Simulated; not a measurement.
## Geometry relaxation of C₂H₈AlO

System: C₂H₈AlO, multiplicity 2.
Method: wB97X-V/def2-SVP, UKS.

Figures and captions count atoms from 1; the log counts them from 0 in places.

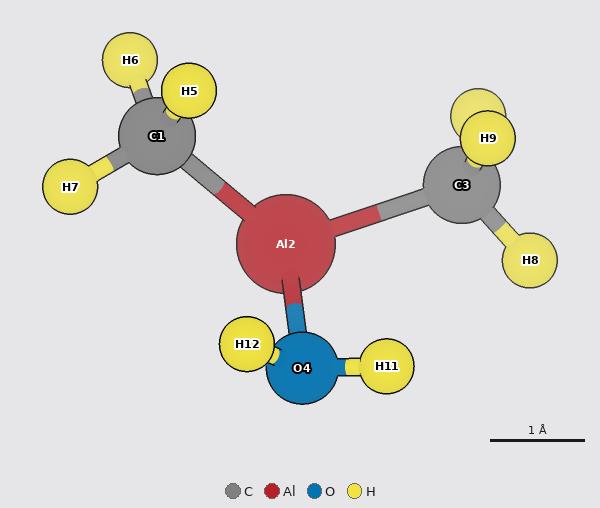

**Figure 1.** The structure as given in the input (ball-and-stick view, seen at a tilt; atoms are numbered from 1 in the order of the input). Sticks mark near contacts.

### Summary

| quantity | value |
| --- | --- |
| outcome | converged |
| total energy | −398.372039 hartree |
| basis functions | 100 |
| largest force | 0.008 eV/Å |
| ⟨S²⟩ | 0.751 |
| SCF solution under orbital rotations | stable |
| dipole moment | 4.29 D |
| hardware | 8 threads of Arm Neoverse V2, 24 GiB of memory available, shared host |
| wall time | 16 s (CPU time 1.9 min) |
| peak memory | 0.47 GiB |

### The input
```yaml
basis:
  gaussian:
    orbitals: def2-SVP
crystal:
  periodic: [false, false, false]
  atoms:
    - symbol: C
      position_ang: [-0.637980, 0.723110, -1.712710]
    - symbol: Al
      position_ang: [0.085580, -0.140530, -0.085580]
    - symbol: C
      position_ang: [1.698930, 0.654370, 0.740480]
    - symbol: O
      position_ang: [-1.268240, 0.678630, 1.227590]
    - symbol: H
      position_ang: [-0.585750, 1.818080, -1.686750]
    - symbol: H
      position_ang: [-0.069050, 0.414640, -2.597260]
    - symbol: H
      position_ang: [-1.679210, 0.445600, -1.917720]
    - symbol: H
      position_ang: [1.843550, 0.343900, 1.782560]
    - symbol: H
      position_ang: [1.707300, 1.750610, 0.717030]
    - symbol: H
      position_ang: [2.601530, 0.334090, 0.207600]
    - symbol: H
      position_ang: [-0.808840, 1.221910, 1.877580]
    - symbol: H
      position_ang: [-1.880870, 1.252980, 0.754900]
magnetization:
  spin_polarized: true
  initial_magnetization: 1
hamiltonian:
  xc: {name: wB97X-V}
relax: {}
```

Launched with:
```bash
dft run in.yaml --threads 8 --pin off --max-ram 17400MiB --events-out events.jsonl --progress --plain --runs-dir runs
```

### What the program printed
```
The last accepted step is kept in runs//last_step.txt (removed where the run ends without a failure and the disk answers)
Functional definition: wB97X-V
  name "wB97X-V"
  parameter omega = 0.3/bohr
  parameter cx = 0.167
  parameter cx1 = 0.603
  parameter cx2 = 1.194
  parameter css0 = 0.556
  parameter css1 = -0.257
  parameter cos0 = 1.219
  parameter cos1 = -1.850
  parameter b = 6.0
  parameter c = 0.01
  exchange = spin_sum(e_x_unif_sr(omega)*poly(b97_u_x, 1 - cx, cx1, cx2)) + cx*exact_x_sr(omega) + exact_x_lr(omega)
  correlation = spin_sum(e_c_pw_same_spin*poly(b97_u_same, css0, css1))
      + integral(e_c_pw_opposite_spin*poly(b97_u_opposite, cos0, cos1)) + vv10(b, c)
1070 factors; integrals over basis functions are off by at most 4.0e-4 eV
356 factors; integrals over basis functions are off by at most 3.9e-7 eV
mean field evaluation 1: about -10833.4877 eV, gradient 3.8e1 eV
mean field evaluation 2: about -10836.4897 eV, gradient 3.0e1 eV
mean field evaluation 4: about -10840.1881 eV, gradient 1.6e0 eV
mean field evaluation 8: about -10840.2262 eV, gradient 1.2e-1 eV
mean field evaluation 16: about -10840.2267 eV, gradient 6.0e-5 eV
mean field -10840.22669539 eV, -398.3709832860 hartree, gradient 2.8e-5 eV, S^2 0.750808; 0 other end points of the search recorded, 0 dependent functions left out
the calculation of the forces begins
reference -10840.22669488 eV, -398.3709832672 hartree; 21, 20 occupied and 79, 80 virtual orbitals, 1070 factors
relax step   1: F+E_penalty+E_count = -10840.22669539 eV  Δ(F+E_penalty+E_count) = +0.000e0 eV  max|allowed force component| = 4.365e-1 eV/Å  Δτ_max = 0.0000 Å  (30 SCF iters, accepted)
these checks for a lower state are left out or cut short: starts, cluster_reference, orbital_swaps, neighbouring_geometries, increment
1070 factors; integrals over basis functions are off by at most 4.2e-4 eV
356 factors; integrals over basis functions are off by at most 4.0e-7 eV
mean field -10840.25089415 eV, -398.3718725740 hartree, gradient 3.2e-5 eV, S^2 0.750892; 0 other end points of the search recorded, 0 dependent functions left out
the calculation of the forces begins
reference -10840.25089360 eV, -398.3718725539 hartree; 21, 20 occupied and 79, 80 virtual orbitals, 1070 factors
relax step   2: F+E_penalty+E_count = -10840.25089415 eV  Δ(F+E_penalty+E_count) = -2.420e-2 eV  max|allowed force component| = 1.108e-1 eV/Å  Δτ_max = 0.0405 Å  (29 SCF iters, accepted)
these checks for a lower state are left out or cut short: starts, cluster_reference, orbital_swaps, neighbouring_geometries, increment
1070 factors; integrals over basis functions are off by at most 4.3e-4 eV
356 factors; integrals over basis functions are off by at most 4.1e-7 eV
mean field -10840.25490761 eV, -398.3720200661 hartree, gradient 3.3e-5 eV, S^2 0.750935; 0 other end points of the search recorded, 0 dependent functions left out
the calculation of the forces begins
reference -10840.25490705 eV, -398.3720200453 hartree; 21, 20 occupied and 79, 80 virtual orbitals, 1070 factors
relax step   3: F+E_penalty+E_count = -10840.25490761 eV  Δ(F+E_penalty+E_count) = -4.013e-3 eV  max|allowed force component| = 3.977e-2 eV/Å  Δτ_max = 0.0215 Å  (29 SCF iters, accepted)
these checks for a lower state are left out or cut short: starts, cluster_reference, orbital_swaps, neighbouring_geometries, increment
1070 factors; integrals over basis functions are off by at most 4.3e-4 eV
356 factors; integrals over basis functions are off by at most 4.1e-7 eV
mean field evaluation 32: about -10840.2554 eV, gradient 8.4e-4 eV
mean field -10840.25535573 eV, -398.3720365340 hartree, gradient 1.0e-5 eV, S^2 0.750943; 0 other end points of the search recorded, 0 dependent functions left out
the calculation of the forces begins
reference -10840.25535516 eV, -398.3720365131 hartree; 21, 20 occupied and 79, 80 virtual orbitals, 1070 factors
relax step   4: F+E_penalty+E_count = -10840.25535573 eV  Δ(F+E_penalty+E_count) = -4.481e-4 eV  max|allowed force component| = 1.701e-2 eV/Å  Δτ_max = 0.0099 Å  (28 SCF iters, accepted)
these checks for a lower state are left out or cut short: starts, cluster_reference, orbital_swaps, neighbouring_geometries, increment
1070 factors; integrals over basis functions are off by at most 4.2e-4 eV
356 factors; integrals over basis functions are off by at most 4.1e-7 eV
mean field -10840.25543500 eV, -398.3720394470 hartree, gradient 6.1e-6 eV, S^2 0.750944; 0 other end points of the search recorded, 0 dependent functions left out
the calculation of the forces begins
reference -10840.25543443 eV, -398.3720394261 hartree; 21, 20 occupied and 79, 80 virtual orbitals, 1070 factors
relax step   5: F+E_penalty+E_count = -10840.25543500 eV  Δ(F+E_penalty+E_count) = -7.927e-5 eV  max|allowed force component| = 6.882e-3 eV/Å  Δτ_max = 0.0056 Å  (28 SCF iters, accepted)
```

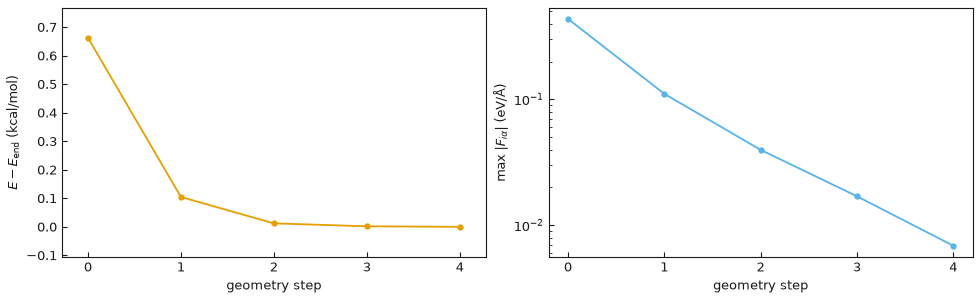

**Figure 2.** Progress of the relaxation, step by step (the first geometry is step 0 here and step 1 in the log).

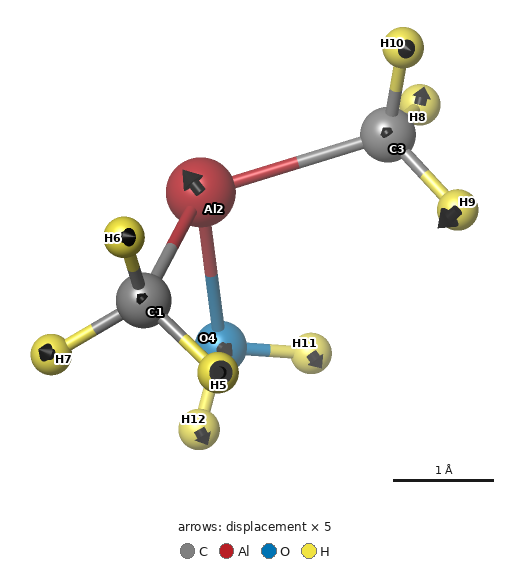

**Figure 3.** The starting structure with the displacements as black arrows, magnified 5 times (ball-and-stick view, seen at a tilt). The two geometries are laid on each other by the best rigid fit. After 4 geometry steps the energy has fallen by 0.66 kcal/mol. Largest force component: 0.44 eV/Å at the start, 0.0069 eV/Å at the end. The largest moves after the best rigid fit, 0.060 Å, are those of Al2 and H9. By element the largest moves are Al 0.060 Å, H 0.060 Å, O 0.035 Å, C 0.019 Å. Among the contacts that change: Al2–O4 2.056 → 2.095 Å, Al2–C3 1.979 → 1.996 Å, C1–H5 1.097 → 1.109 Å, O4–H11 0.964 → 0.969 Å. Among the angles that change: Al2–O4–H11 110.0° → 112.4°. (Atoms are counted from 1 in the order of the input.)

```
1070 factors; integrals over basis functions are off by at most 4.2e-4 eV
356 factors; integrals over basis functions are off by at most 4.1e-7 eV
mean field -10840.25543500 eV, -398.3720394470 hartree, gradient 6.1e-6 eV, S^2 0.750944; 1 other end points of the search recorded, 0 dependent functions left out
the calculation of the forces begins
reference -10840.25543443 eV, -398.3720394261 hartree; 21, 20 occupied and 79, 80 virtual orbitals, 1070 factors
Total energy: -10840.25543443 eV, -398.3720394261 hartree
Atom 0 at    -0.637609     0.704941    -1.716237 Å, force    -0.001629    -0.002002    -0.000938 eV/Å
Atom 1 at     0.091940    -0.199970    -0.093086 Å, force    -0.004901     0.002984     0.004750 eV/Å
Atom 2 at     1.702121     0.636188     0.739915 Å, force     0.000789    -0.002084     0.001711 eV/Å
Atom 3 at    -1.260734     0.712048     1.221278 Å, force     0.002334    -0.006882    -0.002317 eV/Å
Atom 4 at    -0.591423     1.809070    -1.628795 Å, force     0.000361     0.001134     0.000574 eV/Å
Atom 5 at    -0.045538     0.438124    -2.610627 Å, force     0.001419     0.000298    -0.000370 eV/Å
Atom 6 at    -1.682351     0.427721    -1.949151 Å, force     0.002246     0.000239     0.000162 eV/Å
Atom 7 at     1.875528     0.323480     1.786212 Å, force    -0.000049     0.000320    -0.002314 eV/Å
Atom 8 at     1.648123     1.743271     0.721612 Å, force    -0.000520     0.001153    -0.000335 eV/Å
Atom 9 at     2.616679     0.359573     0.184277 Å, force     0.000424     0.000332    -0.001435 eV/Å
Atom 10 at    -0.817474     1.256300     1.889570 Å, force    -0.000502     0.002270     0.000042 eV/Å
Atom 11 at    -1.892313     1.286643     0.762752 Å, force     0.000029     0.002240     0.000469 eV/Å
Dipole moment:    -0.458055     0.618829     0.453433 e Å
```

### Trajectory as extended XYZ (Å, eV, eV/Å), 5 frames, from step=1 to step=5
```
12
Properties=species:S:1:pos:R:3:forces:R:3 step=1 energy=-10840.22669
C    -0.6380    0.7231   -1.7127   -0.0255  -0.0685   0.1107
Al    0.0856   -0.1405   -0.0856    0.0769  -0.4365  -0.0860
C     1.6989    0.6544    0.7405   -0.1144  -0.0655   0.0186
O    -1.2682    0.6786    1.2276    0.0433  -0.2550  -0.0458
H    -0.5857    1.8181   -1.6867    0.0223   0.4074   0.0498
H    -0.0691    0.4146   -2.5973    0.1805  -0.1214  -0.2359
H    -1.6792    0.4456   -1.9177   -0.2967  -0.0796  -0.0711
H     1.8436    0.3439    1.7826    0.0538  -0.0894   0.2975
H     1.7073    1.7506    0.7170   -0.0367   0.4091  -0.0134
H     2.6015    0.3341    0.2076    0.2412  -0.1238  -0.1723
H    -0.8088    1.2219    1.8776    0.0913   0.2066   0.2460
H    -1.8809    1.2530    0.7549   -0.2359   0.2164  -0.0981
12
Properties=species:S:1:pos:R:3:forces:R:3 step=2 energy=-10840.25089
C    -0.6439    0.7170   -1.7104   -0.0037  -0.0316  -0.0345
Al    0.0939   -0.1791   -0.0946    0.0130  -0.1108  -0.0153
C     1.6961    0.6482    0.7462    0.0336  -0.0329   0.0043
O    -1.2522    0.6931    1.2128   -0.0494  -0.0147   0.0476
H    -0.5923    1.8202   -1.6564    0.0120   0.0829   0.0308
H    -0.0624    0.4225   -2.6003    0.0341  -0.0096  -0.0775
H    -1.6894    0.4387   -1.9295   -0.0654  -0.0161  -0.0169
H     1.8549    0.3359    1.7930    0.0130  -0.0184   0.0654
H     1.6764    1.7536    0.7228   -0.0277   0.0839  -0.0111
H     2.6051    0.3427    0.2010    0.0787  -0.0108  -0.0304
H    -0.8013    1.2368    1.8757   -0.0083   0.0387   0.0304
H    -1.8780    1.2678    0.7477   -0.0299   0.0395   0.0072
12
Properties=species:S:1:pos:R:3:forces:R:3 step=3 energy=-10840.25491
C    -0.6421    0.7092   -1.7190    0.0074   0.0069  -0.0223
Al    0.0931   -0.1906   -0.0940    0.0178  -0.0303  -0.0177
C     1.7047    0.6402    0.7446    0.0231   0.0064  -0.0061
O    -1.2594    0.7041    1.2199   -0.0090   0.0398   0.0102
H    -0.5903    1.8147   -1.6423   -0.0031  -0.0276  -0.0041
H    -0.0572    0.4303   -2.6159   -0.0122   0.0152   0.0316
H    -1.6898    0.4338   -1.9447    0.0237   0.0092   0.0135
H     1.8705    0.3298    1.7937   -0.0121   0.0104  -0.0242
H     1.6619    1.7485    0.7209    0.0032  -0.0281   0.0026
H     2.6212    0.3509    0.1963   -0.0323   0.0159   0.0112
H    -0.8145    1.2480    1.8884   -0.0263  -0.0082  -0.0214
H    -1.8912    1.2786    0.7600    0.0199  -0.0096   0.0267
12
Properties=species:S:1:pos:R:3:forces:R:3 step=4 energy=-10840.25536
C    -0.6385    0.7066   -1.7167   -0.0024  -0.0037  -0.0119
Al    0.0927   -0.1991   -0.0939    0.0042   0.0170  -0.0034
C     1.7025    0.6378    0.7408    0.0118  -0.0042   0.0029
O    -1.2596    0.7096    1.2202   -0.0045   0.0078   0.0046
H    -0.5906    1.8113   -1.6332    0.0011  -0.0148   0.0036
H    -0.0499    0.4358   -2.6127   -0.0053   0.0050   0.0114
H    -1.6845    0.4299   -1.9457    0.0097   0.0046   0.0008
H     1.8718    0.3258    1.7883   -0.0002   0.0049  -0.0097
H     1.6526    1.7454    0.7208   -0.0039  -0.0147  -0.0017
H     2.6185    0.3569    0.1888   -0.0117   0.0053   0.0049
H    -0.8163    1.2535    1.8892   -0.0100  -0.0033  -0.0118
H    -1.8919    1.2839    0.7617    0.0113  -0.0039   0.0103
12
Properties=species:S:1:pos:R:3:forces:R:3 step=5 energy=-10840.25543
C    -0.6376    0.7049   -1.7162   -0.0016  -0.0020  -0.0009
Al    0.0919   -0.2000   -0.0931   -0.0049   0.0030   0.0047
C     1.7021    0.6362    0.7399    0.0008  -0.0021   0.0017
O    -1.2607    0.7120    1.2213    0.0023  -0.0069  -0.0023
H    -0.5914    1.8091   -1.6288    0.0004   0.0011   0.0006
H    -0.0455    0.4381   -2.6106    0.0014   0.0003  -0.0004
H    -1.6824    0.4277   -1.9492    0.0022   0.0002   0.0002
H     1.8755    0.3235    1.7862    0.0000   0.0003  -0.0023
H     1.6481    1.7433    0.7216   -0.0005   0.0012  -0.0003
H     2.6167    0.3596    0.1843    0.0004   0.0003  -0.0014
H    -0.8175    1.2563    1.8896   -0.0005   0.0023   0.0000
H    -1.8923    1.2866    0.7628    0.0000   0.0022   0.0005
```

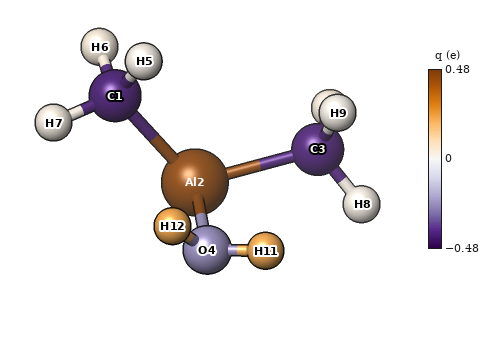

**Figure 4.** Mulliken charges, as the colour of each atom (ball-and-stick view, seen at a tilt; atoms are numbered from 1 in the order of the input; Mulliken charges depend strongly on the basis). By element: C −0.41, Al +0.46, O −0.23 and H +0.02 to +0.21 e.
